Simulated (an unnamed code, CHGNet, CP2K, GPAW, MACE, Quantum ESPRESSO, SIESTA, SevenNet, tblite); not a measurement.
# 1T-MgBr2 antidot lattice, bare edges (41 atoms) in tblite

How near does tblite come to plane waves for 1T-MgBr2 antidot lattice, bare edges (41 atoms)?

Method: the method is named at each step, in tblite 0.8.0.

**1. The structure**

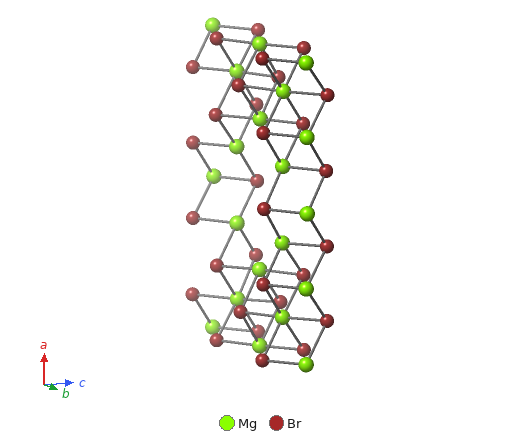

The cell as given, from the side, with the a axis up (magnesium green, bromine red). Some periodic images of atoms are drawn too.

The cell holds 41 atoms: 15 Mg and 26 Br. Its edges and angles: a = 15.280 Å, b = 13.233 Å, c = 15.000 Å, α = 90.0°, β = 90.0°, γ = 90.0°. It derives from MgBr2 (1T-MgBr2). 1T-MgBr2 (a = 3.82 Å), rectangular cell with x along the zigzag direction; 4 x 2 cells with a hole of radius 3.5 Å, 12 Å of vacuum; not relaxed, displaced by a Gaussian of 0.02 Å. Then every atom was moved at random, 0.03 Å r.m.s. a Cartesian component. Vacuum lies along c. The structure's axis is a.

The yardstick, on the same geometry:

| Item | Value |
| --- | --- |
| method | Kohn-Sham DFT, PBE, PAW, plane waves (unnamed code); cutoff 420 eV, Γ point, fermi-dirac smearing of 0.05 eV; PAW set soft_2 |
| r.m.s. force component | 0.2052 eV/Å |
| longest force | 0.6469 eV/Å |
| SCF cycles | 17 |
| time | 12 s on 8 threads of Arm Neoverse V2, shared host |
| CPU time | 92 s |

**2. GFN1-xTB**

Method: GFN1-xTB tight binding, diagonalisation.

File run.py:

```python
import numpy as np
from ase.io import read
from tblite.ase import TBLite

atoms = read("structure.xyz")
atoms.calc = TBLite(method="GFN1-xTB", electronic_temperature=580, accuracy=1.0, max_iterations=250, mixer_damping=0.1, verbosity=1)
energy = atoms.get_potential_energy()
forces = atoms.get_forces()
print(f"energy {energy:.6f} eV")
print("forces (eV/A)")
for i, (a, f) in enumerate(zip(atoms, forces)):
    print(f"{i:4d} {a.symbol:2s} {f[0]:10.5f} {f[1]:10.5f} {f[2]:10.5f}")
print("charges (e)")
print(np.array2string(atoms.get_charges(), precision=4, suppress_small=True, max_line_width=110, threshold=100000))
```

File structure.xyz:

```xyz
41
Lattice="15.28000 0.00000 0.00000 0.00000 13.23287 0.00000 0.00000 0.00000 15.00000" Properties=species:S:1:pos:R:3 pbc="T T T"
Mg 15.26518 13.22268 7.48200
Br 15.26610 2.22140 9.06120
Br 1.88555 1.09092 5.98440
Mg 1.88219 3.32238 7.54545
Br 1.96440 5.49310 9.02235
Br 0.03759 4.42401 6.01725
Mg 15.27496 6.61511 7.49535
Br 0.01497 8.78715 9.03180
Br 1.93628 7.68989 6.06345
Mg 1.90908 9.89938 7.47435
Br 1.95477 12.09696 9.02505
Br 15.25051 11.02986 5.97045
Mg 3.81725 13.19039 7.49775
Br 3.87745 2.21214 8.94990
Br 5.74925 1.11487 5.99970
Mg 5.72740 3.35916 7.50765
Br 3.81404 4.43275 6.02325
Mg 3.85759 6.62318 7.47975
Br 3.80564 8.79218 9.00855
Mg 5.67102 9.90110 7.46370
Br 5.73046 12.09378 9.01995
Br 3.80854 11.04468 6.01320
Mg 7.62166 13.23022 7.53855
Br 7.62625 2.24072 9.00810
Br 9.55581 1.05426 6.02835
Mg 9.59752 3.30001 7.51245
Mg 9.54236 9.87344 7.49400
Br 9.55107 12.09418 8.97990
Br 7.63068 11.06017 6.04905
Mg 11.48552 13.17703 7.54110
Br 11.49499 2.21955 8.96910
Br 13.39048 1.09714 6.00255
Mg 13.41401 3.33323 7.50990
Br 13.35533 5.49191 8.91780
Br 11.45282 4.42600 5.96490
Mg 11.48139 6.63814 7.51140
Br 11.46260 8.77247 9.00000
Br 13.42837 7.73699 5.93610
Mg 13.35014 9.92412 7.51260
Br 13.40652 12.22770 8.99580
Br 11.47513 11.02073 6.02190
```

Run with:

```
$ OMP_NUM_THREADS=1 python run.py > output.txt
```

Output:

```text
------------------------------------------------------------
  cycle        total energy    energy error   density error
------------------------------------------------------------
      1     -111.1444791467  -1.1110643E+02   6.9791936E-01
      2     -112.2534245696  -1.1089454E+00   5.8633631E-01
      3     -112.1615433643   9.1881205E-02   2.9338500E-01
      4     -113.2191517830  -1.0576084E+00   2.3214415E-01
      5     -113.3551827917  -1.3603101E-01   4.6733265E-02
      6     -113.3645704576  -9.3876659E-03   1.4058332E-02
      7     -113.3681882424  -3.6177848E-03   5.7525974E-03
      8     -113.3688501816  -6.6193918E-04   1.3531194E-03
      9     -113.3688622396  -1.2058021E-05   9.7661875E-04
     10     -113.3688742764  -1.2036795E-05   4.6509039E-04
     11     -113.3688730996   1.1767911E-06   3.9170866E-04
     12     -113.3688739315  -8.3189236E-07   2.4495744E-04
     13     -113.3688746397  -7.0826189E-07   1.3964843E-04
     14     -113.3688749516  -3.1186900E-07   1.8876396E-05
------------------------------------------------------------
energy -3084.924219 eV
forces (eV/A)
   0 Mg    0.22449    0.10586   -0.03208
   1 Br    0.12723   -0.03823   -0.29339
   2 Br    0.07155    0.05500    0.32970
   3 Mg    0.01136   -0.18338    0.02755
   4 Br   -0.16315   -0.07074   -0.01361
   5 Br   -0.06241   -0.04223    0.04968
   6 Mg    0.07156    0.03585    0.03441
   7 Br   -0.11584    0.11151   -0.27595
   8 Br   -0.14578    0.25632   -0.27009
   9 Mg   -0.16791    0.16882    0.12216
  10 Br   -0.15708    0.03442   -0.28941
  11 Br    0.11212   -0.08552    0.31329
  12 Mg    0.03607    0.20974    0.02625
  13 Br   -0.36279   -0.09943    0.12995
  14 Br    0.02731   -0.10318    0.08126
  15 Mg    0.40462    0.42560   -0.09383
  16 Br   -0.19530   -0.19295   -0.54741
  17 Mg    0.70607   -0.04071    0.13202
  18 Br   -0.17451    0.16669    0.49268
  19 Mg    0.43866   -0.52190    0.04452
  20 Br    0.08881    0.14490   -0.02367
  21 Br   -0.22784   -0.07905   -0.21306
  22 Mg    0.00224    0.07795   -0.00958
  23 Br    0.10272   -0.17479    0.38016
[...]
33 Br    0.17817   -0.03011    0.35081
  34 Br    0.17179   -0.08149   -0.33997
  35 Mg   -0.64485   -0.05989   -0.35124
  36 Br    0.36341    0.28490    0.61106
  37 Br   -0.03876    0.10607    0.19413
  38 Mg    0.20224    0.00362   -0.03182
  39 Br   -0.03782   -0.40462    0.04165
  40 Br    0.17469   -0.03661   -0.05817
charges (e)
[ 0.3656 -0.1917 -0.1899  0.3633 -0.1911 -0.182   0.3665 -0.1871 -0.1784  0.3643 -0.1898 -0.1875  0.3645
 -0.1825 -0.191   0.2502 -0.1721  0.2482 -0.1739  0.2458 -0.1878 -0.1766  0.3623 -0.1738 -0.1892  0.2498
  0.2306 -0.1871 -0.1746  0.3677 -0.1836 -0.1902  0.367  -0.1756 -0.1759  0.2475 -0.1699 -0.1914  0.3605
 -0.1799 -0.1814]
```

Banners, paths, timers and routine set-up lines are dropped from the logs unmarked, and long logs keep their key lines alone; longer cuts are marked.

Against the reference:

| Item | Value |
| --- | --- |
| r.m.s. force component | 0.2329 eV/Å |
| r.m.s. difference of force components | 150.9 meV/Å |
| longest difference of force vectors | 370.4 meV/Å |
| force difference over r.m.s. force | 73.51 % |
| slope of forces against the reference's | 0.8737 |
| correlation of force components | 0.7699 |

Length of the force difference by element (eV/Å):

| element | atoms | mean | most |
| --- | --- | --- | --- |
| Br | 26 | 0.29 | 0.37 |
| Mg | 15 | 0.16 | 0.37 |

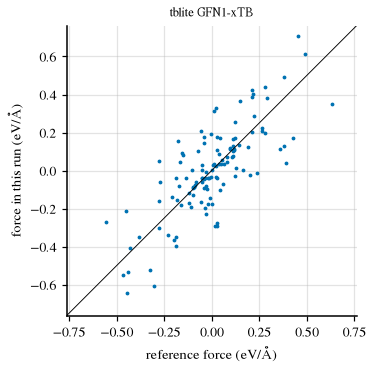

Force components against those of the reference; the line marks equality.

The surroundings of Mg27, whose charge lies farthest from its element's mean, nearest first, numbered as they follow in the input and with coordinates relative to it.

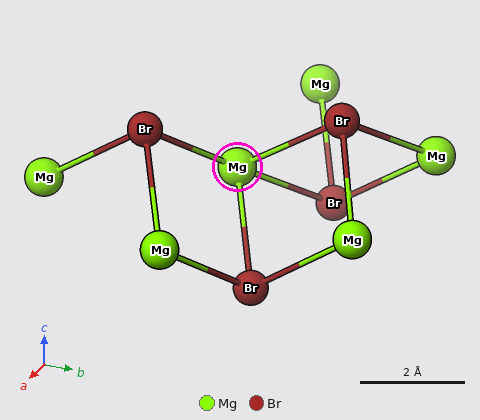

The atoms of the table, within 3.9 Å (arrows a, b, c point along x, y, z); some may hide others; the central atom is ringed.

| atom | x | y | z | distance (Å) | bonds | Mulliken charge (e) | Fx | Fy | Fz (eV/Å) |
| --- | --- | --- | --- | --- | --- | --- | --- | --- | --- |
| Mg27 | 0.00 | 0.00 | 0.00 | 0.00 | 4 | 0.23 | -0.40 | -0.61 | -0.08 |
| Br28 | 0.01 | 2.22 | 1.49 | 2.67 | 3 | -0.19 | -0.04 | 0.21 | 0.17 |
| Br29 | -1.91 | 1.19 | -1.44 | 2.67 | 3 | -0.17 | -0.09 | 0.09 | -0.53 |
| Br37 | 1.92 | -1.10 | 1.51 | 2.68 | 3 | -0.17 | 0.36 | 0.28 | 0.61 |
| Br41 | 1.93 | 1.15 | -1.47 | 2.69 | 3 | -0.18 | 0.17 | -0.04 | -0.06 |
| Mg36 | 1.94 | -3.24 | 0.02 | 3.77 | 4 | 0.25 | -0.64 | -0.06 | -0.35 |
| Mg39 | 3.81 | 0.05 | 0.02 | 3.81 | 6 | 0.36 | 0.20 | 0.00 | -0.03 |
| Mg30 | 1.94 | 3.30 | 0.05 | 3.83 | 6 | 0.37 | -0.13 | 0.20 | -0.14 |
| Mg23 | -1.92 | 3.36 | 0.04 | 3.87 | 6 | 0.36 | 0.00 | 0.08 | -0.01 |
| Mg20 | -3.87 | 0.03 | -0.03 | 3.87 | 4 | 0.25 | 0.44 | -0.52 | 0.04 |

Atoms are counted from 1 here, from 0 in the log.

Forces lie 74 % from the reference's.

**3. Outcome**

```
force difference from the reference : tblite GFN1-xTB, 74 %
```

In words: Tight binding differs by 74 % (tblite GFN1-xTB); it is another model, with fitted parameters of its own, and the xTB methods hold dispersion. Periodic xTB results under one method name differ between programs and library versions. The runs have no spin polarisation, so any moments at edges, vacancies or dangling bonds can't form. The electronic-structure runs sample only Γ, in a cell whose shortest periodic width is 13 Å, which is coarse for a cell with partly filled levels.

[Also dropped from logs without a mark: logging warnings of Python, and SIESTA's first energy breakdown and zero terms.]

[Logs are printed without paths, hosts, clocks, repeated set-up lines and the standing remarks that a program may print on its own settings, such as how far it seeks lower states.]

[Hosts, paths, dates, database ids (printed as entryN), source tags and the programs' standing remarks are cut or masked in the printed files.]

[This study's Quantum ESPRESSO runs used version 7.5.]
